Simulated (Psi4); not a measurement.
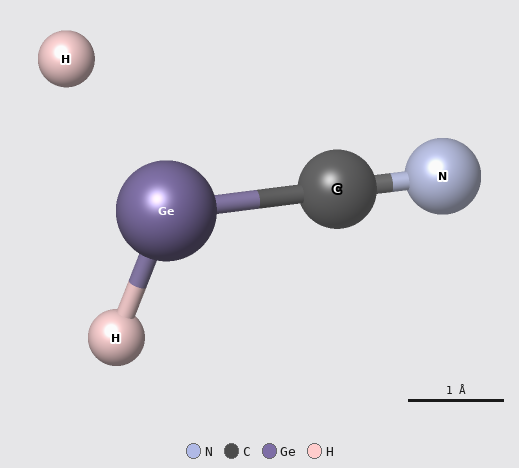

The input geometry (ball-and-stick view, seen on its broad side). Sticks mark near contacts. Bond lengths as drawn: C–Ge 1.91 Å, C–N 1.15 Å and Ge–H 1.53 Å.

**CH$_{2}$GeN: single-point calculation (part 1 of 2)**

CH$_{2}$GeN, multiplicity 2, computed with PBE/def2-SVP, UKS, dispersion D3(BJ) (Psi4 1.11).

**Input (calc.dat)**
```
memory 1.6 GB

molecule mol {
  0 2
  N      1.993562    -0.807501     1.279941
  C      1.241262    -0.314101     0.557141
  Ge     0.086962     0.463199    -0.753359
  H     -1.658900    -0.498000    -0.695900
  H     -0.001438     1.970199    -0.482159
  symmetry c1
}

set globals {
  basis def2-SVP
  reference uks
}

set reference uhf
set stability_analysis follow
set max_attempts 5
energy("scf")
set reference uks
set stability_analysis none
set guess read
set guess_mix false

result, w = energy("pbe-d3bj", return_wfn=True)
```

Hardware: 1 thread of Intel Xeon @ 2.50GHz (Skylake/Cascade Lake), 96 GiB of memory available, shared host.

Launch command:
```bash
psi4 calc.dat calc.out -n 1
```

**Output**
```
Psi4 1.11 release

   => Loading Basis Set <=

    Name: DEF2-SVP
    Role: ORBITAL
    Keyword: BASIS

         ---------------------------------------------------------
                                   SCF
                              UHF Reference
                        1 Threads,   1525 MiB Core
         ---------------------------------------------------------

  ==> Geometry <==

    Molecular point group: c1
    Full point group: C1

    Geometry (in Angstrom), charge = 0, multiplicity = 2:

       Center              X                  Y                   Z               Mass
    ------------   -----------------  -----------------  -----------------  -----------------
         N            1.526952334632    -1.010044125803     1.596477123569    14.003074004430
         C            0.774652334632    -0.516644125803     0.873677123569    12.000000000000
         GE          -0.379647665368     0.260655874197    -0.436822876431    73.921177761000
         H           -2.125509665368    -0.700543125803    -0.379363876431     1.007825032230
         H           -0.468047665368     1.767655874197    -0.165622876431     1.007825032230

  Running in c1 symmetry.

  Rotational constants: A =      2.96899  B =      0.12400  C =      0.12085 [cm^-1]
  Rotational constants: A =  89007.95981  B =   3717.44685  C =   3622.86793 [MHz]
  Nuclear repulsion =  134.805915785873594

  Charge       = 0
  Multiplicity = 2
  Electrons    = 47
  Nalpha       = 24
  Nbeta        = 23

  ==> Algorithm <==

  SCF Algorithm Type is DF.
  DIIS enabled.
  MOM disabled.
  Fractional occupation disabled.
  Guess Type is SAD.
  Energy threshold   = 1.00e-06
  Density threshold  = 1.00e-06
  Integral threshold = 1.00e-12

  ==> Primary Basis <==

  Basis Set: DEF2-SVP
    Blend: DEF2-SVP
    Number of shells: 30
    Number of basis functions: 70
    Number of Cartesian functions: 75
    Spherical Harmonics?: true
    Max angular momentum: 2

   => Loading Basis Set <=

    Name: (DEF2-SVP AUX)
    Role: JKFIT
    Keyword: DF_BASIS_SCF

  ==> Integral Setup <==

  DFHelper Memory: AOs need 0.019 GiB; user supplied 1.118 GiB.
  SCF_SUBTYPE=INCORE selected. In-core MEM_DF algorithm will be used.
  Using in-core AOs.

  ==> MemDFJK: Density-Fitted J/K Matrices <==

    J tasked:                   Yes
    K tasked:                   Yes
    wK tasked:                   No
    Memory [MiB]:              1144
    Algorithm:                 Core
    Schwarz Cutoff:           1E-12
    Mask sparsity (%):       1.4694
    Fitting Condition:        1E-10

   => Auxiliary Basis Set <=

  Basis Set: (DEF2-SVP AUX)
    Blend: DEF2-UNIVERSAL-JKFIT
    Number of shells: 122
    Number of basis functions: 454
    Number of Cartesian functions: 593
    Spherical Harmonics?: true
    Max angular momentum: 5

  Minimum eigenvalue in the overlap matrix is 4.0699080523E-03.
  Reciprocal condition number of the overlap matrix is 1.0410893845E-03.
    Using symmetric orthogonalization.

  ==> Pre-Iterations <==

  SCF Guess: Superposition of Atomic Densities via on-the-fly atomic UHF (no occupation information).

   -------------------------
    Irrep   Nso     Nmo
   -------------------------
     A         70      70
   -------------------------
    Total      70      70
   -------------------------

  ==> Iterations <==

                           Total Energy        Delta E     RMS |[F,P]|

   @DF-UHF iter SAD: -2163.44949768661036   -2.16345e+03   0.00000e+00
   @DF-UHF iter   1: -2167.28774739884511   -3.83825e+00   2.98434e-02 DIIS/ADIIS
   @DF-UHF iter   2: -2167.93747283904668   -6.49725e-01   2.41740e-02 DIIS/ADIIS
   @DF-UHF iter   3: -2168.41962787841430   -4.82155e-01   1.86517e-03 DIIS/ADIIS
   @DF-UHF iter   4: -2168.42628561547372   -6.65774e-03   3.51723e-04 DIIS/ADIIS
   @DF-UHF iter   5: -2168.42708390882126   -7.98293e-04   2.02400e-04 DIIS/ADIIS
   @DF-UHF iter   6: -2168.42730535004875   -2.21441e-04   1.06438e-04 DIIS/ADIIS
   @DF-UHF iter   7: -2168.42745484040142   -1.49490e-04   5.95678e-05 DIIS
   @DF-UHF iter   8: -2168.42753990895471   -8.50686e-05   4.78125e-05 DIIS
   @DF-UHF iter   9: -2168.42762111045886   -8.12015e-05   3.87071e-05 DIIS
   @DF-UHF iter  10: -2168.42770189460680   -8.07841e-05   2.86168e-05 DIIS
   @DF-UHF iter  11: -2168.42775744141045   -5.55468e-05   1.77986e-05 DIIS
   @DF-UHF iter  12: -2168.42777234485675   -1.49034e-05   1.30987e-05 DIIS
   @DF-UHF iter  13: -2168.42777826002475   -5.91517e-06   1.10383e-05 DIIS
   @DF-UHF iter  14: -2168.42778378646699   -5.52644e-06   9.23263e-06 DIIS
   @DF-UHF iter  15: -2168.42779129870314   -7.51224e-06   5.87993e-06 DIIS
   @DF-UHF iter  16: -2168.42779465047715   -3.35177e-06   3.14680e-06 DIIS
   @DF-UHF iter  17: -2168.42779513718415   -4.86707e-07   2.18556e-06 DIIS
   @DF-UHF iter  18: -2168.42779525628293   -1.19099e-07   1.53757e-06 DIIS
   @DF-UHF iter  19: -2168.42779534447527   -8.81923e-08   9.58940e-07 DIIS
  Energy and wave function converged.

    Wavefunction stable under totally symmetric rotations.
    Lowest totally symmetric eigenvalue: 0.030037
    Lowest UHF->UHF stability eigenvalues:
       A 0.030037

    Stability analysis over.

  ==> Post-Iterations <==

   @Spin Contamination Metric:   5.240788039E-02
   @S^2 Expected:                7.500000000E-01
   @S^2 Observed:                8.024078804E-01
   @S   Expected:                5.000000000E-01
   @S   Observed:                5.000000000E-01

    Orbital Energies [Eh]
    ---------------------

    Alpha Occupied:

       1A   -405.266168     2A    -52.191556     3A    -46.294197
       4A    -46.291843     5A    -46.291321     6A    -15.598055
       7A    -11.269761     8A     -7.249312     9A     -5.230232
      10A     -5.224709    11A     -5.222323    12A     -1.700597
      13A     -1.698152    14A     -1.696613    15A     -1.695152
      16A     -1.693869    17A     -1.225181    18A     -0.803855
      19A     -0.614350    20A     -0.552455    21A     -0.511082
      22A     -0.507660    23A     -0.464170    24A     -0.369077

    Alpha Virtual:

      25A      0.053860    26A      0.115841    27A      0.151122
      28A      0.189961    29A      0.234966    30A      0.241401
      31A      0.371341    32A      0.418856    33A      0.451401
      34A      0.569561    35A      0.581033    36A      0.590065
      37A      0.598760    38A      0.644546    39A      0.682945
      40A      0.769777    41A      0.779726    42A      0.826851
      43A      0.869081    44A      0.923462    45A      1.039324
      46A      1.111083    47A      1.122651    48A      1.232619
      49A      1.422179    50A      1.667033    51A      1.701325
      52A      1.765124    53A      1.800819    54A      1.893417
      55A      1.897522    56A      1.979006    57A      1.988865
      58A      2.038697    59A      2.155729    60A      2.575803
      61A      2.580113    62A      2.676771    63A      2.765990
      64A      2.785966    65A      2.809540    66A      2.948848
      67A      3.119363    68A      3.217637    69A      3.222880
      70A      3.712723

    Beta Occupied:

       1A   -405.263784     2A    -52.190237     3A    -46.291970
       4A    -46.291224     5A    -46.290371     6A    -15.587504
       7A    -11.276667     8A     -7.243998     9A     -5.223860
      10A     -5.222588    11A     -5.218259    12A     -1.698707
      13A     -1.695874    14A     -1.694491    15A     -1.692868
      16A     -1.692157    17A     -1.207410    18A     -0.777922
      19A     -0.596888    20A     -0.539824    21A     -0.497118
      22A     -0.482384    23A     -0.428789

    Beta Virtual:

      24A     -0.007658    25A      0.086051    26A      0.137974
      27A      0.164698    28A      0.209896    29A      0.248369
      30A      0.258548    31A      0.382865    32A      0.440596
      33A      0.502196    34A      0.581648    35A      0.597751
      36A      0.615044    37A      0.625810    38A      0.651910
      39A      0.713440    40A      0.764942    41A      0.777913
      42A      0.840063    43A      0.874822    44A      0.932454
      45A      1.047489    46A      1.136950    47A      1.139490
      48A      1.237664    49A      1.428371    50A      1.685159
      51A      1.723252    52A      1.771700    53A      1.808368
      54A      1.878818    55A      1.886205    56A      1.990326
      57A      1.993132    58A      2.042480    59A      2.164442
      60A      2.601455    61A      2.605390    62A      2.687275
      63A      2.776199    64A      2.798651    65A      2.822501
      66A      2.956185    67A      3.125109    68A      3.223137
      69A      3.232454    70A      3.718518

    Final Occupation by Irrep:
              A
    DOCC [    23 ]
    SOCC [     1 ]
    NA   [    24 ]
    NB   [    23 ]

  @DF-UHF Final Energy: -2168.42779534447527

   => Energetics <=

    Nuclear Repulsion Energy =            134.8059157858735944
    One-Electron Energy =               -3287.7008487241109833
    Two-Electron Energy =                 984.4671375937623452
    Total Energy =                      -2168.4277953444752711

  UHF NO Occupations:
  HONO-2 :   22  A 1.9943422
  HONO-1 :   23  A 1.9847233
  HONO-0 :   24  A 1.0000000
  LUNO+0 :   25  A 0.0152767
  LUNO+1 :   26  A 0.0056578
  LUNO+2 :   27  A 0.0039903
  LUNO+3 :   28  A 0.0008120

Computation Completed

Properties will be evaluated at   0.000000,   0.000000,   0.000000 [a0]

Properties computed using the SCF density matrix

 Multipole Moments:

 ------------------------------------------------------------------------------------
     Multipole            Electronic (a.u.)      Nuclear  (a.u.)        Total (a.u.)
 ------------------------------------------------------------------------------------

 L = 1.  Multiply by 2.5417464519 to convert [e a0] to [Debye]
 Dipole X            :         -1.7850508            1.1230599           -0.6619909
 Dipole Y            :          2.2039167           -1.4401091            0.7638076
 Dipole Z            :         -4.5290826            3.5792997           -0.9497829
 Magnitude           :                                                    1.3869829

 ------------------------------------------------------------------------------------

	total time  =          2 seconds =       0.03 minutes

   => Loading Basis Set <=

    Name: DEF2-SVP
    Role: ORBITAL
    Keyword: BASIS

   => PBE-D3(BJ): Empirical Dispersion <=

        s6 =       1.000000
        s8 =       0.787500
        a1 =       0.428900
        a2 =       4.440700
```

Time and hardware: the Psi4 run behind this (5 atoms in its input) took 11 s of wall time on one thread of Intel Xeon Platinum 8259CL (Skylake/Cascade Lake). The machine was shared, so the time is rough.
